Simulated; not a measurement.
# Bands of Y₂CF₂ MXene monolayer along high-symmetry lines in an electric field

Y₂CF₂ MXene monolayer, with a = 3.554 Å in the plane. Calculated with the PBE functional (a plane-wave cutoff of 420 eV and 18 × 18 × 1 k-points). The field stands at right angles to the layer. Each panel has its zero at its own valence-band top.

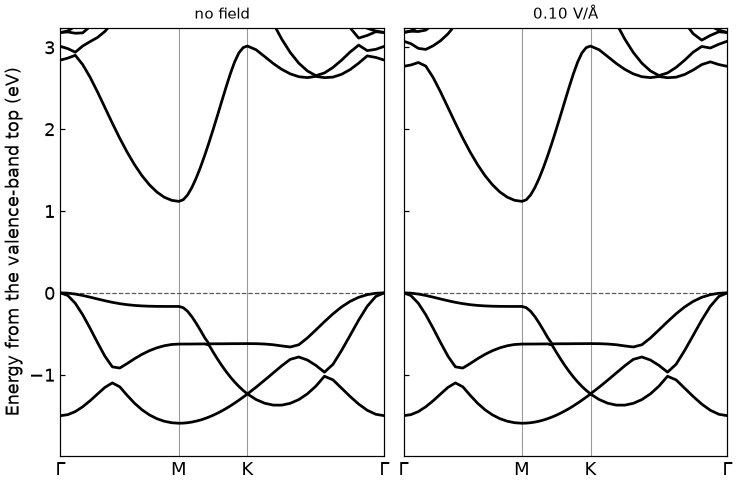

| field | gap on the path (eV) | smallest vertical gap (eV) | valence top | conduction bottom |
| --- | --- | --- | --- | --- |
| no field | 1.12 | 1.28 | Γ | M |
| 0.10 V/Å | 1.12 | 1.28 | Γ | M |

The gap on this path changes by less than 0.01 eV. Gaps from PBE tend to fall short of measured ones, often by a third or more.

Wall times of the underlying runs (PBE-D3(BJ), Y2CF2, 5 atoms, k-mesh 18×18×1, cutoff 420 eV), all on 2 threads of Arm Neoverse V1, shared host:

| run | wall time |
| --- | --- |
| SCF, bands and DOS | 27 s |
| SCF and bands | 27 s |
